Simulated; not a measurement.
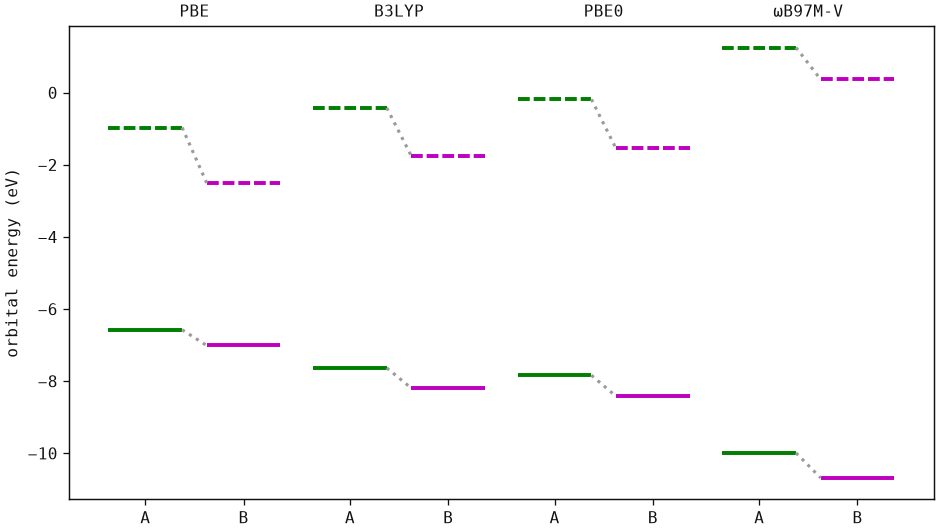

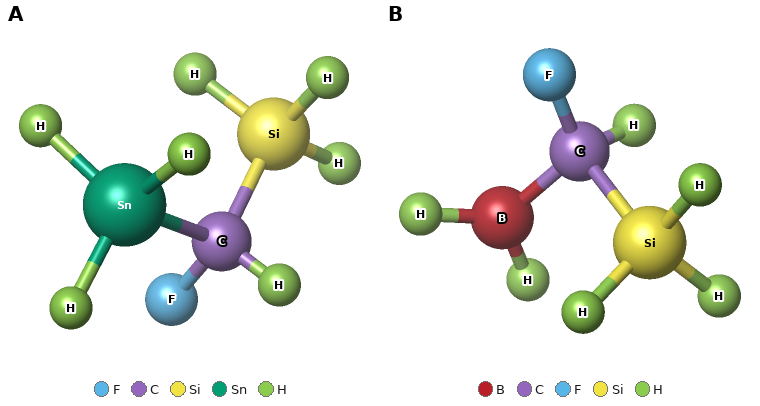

One change: A, CH₇FSiSn (SMILES F[C@@H]([SiH3])[SnH3]), becomes B, CH₆BFSi (SMILES B[C@@H](F)[SiH3]). SnH₃ on C is replaced by BH₂. HOMO (solid) and LUMO (dashed) computed in def2-TZVPP at PBE0-D4/def2-TZVP geometries, both minima by their frequencies, gas phase. Empty levels above zero depend strongly on the basis.

Q: What does the change do to HOMO and LUMO?

A: PBE: the HOMO falls by 0.44 eV, the LUMO falls by 1.54 eV, and the separation goes from 5.61 to 4.51 eV. B3LYP: the HOMO falls by 0.56 eV, the LUMO falls by 1.34 eV, and the separation goes from 7.21 to 6.44 eV. PBE0: the HOMO falls by 0.58 eV, the LUMO falls by 1.36 eV, and the separation goes from 7.65 to 6.87 eV. ωB97M-V: the HOMO falls by 0.69 eV, the LUMO falls by 0.88 eV, and the separation goes from 11.24 to 11.05 eV.

Q: Do the functionals agree on the effect?

A: They agree on the direction for both levels; the HOMO shift lies between −0.69 and −0.44 eV and the LUMO shift between −1.54 and −0.88 eV, while the separations themselves differ by up to 6.5 eV between functionals.

Known limits of this run: core potentials past krypton; spin-orbit coupling is left out, and with Sn it can shift these values.
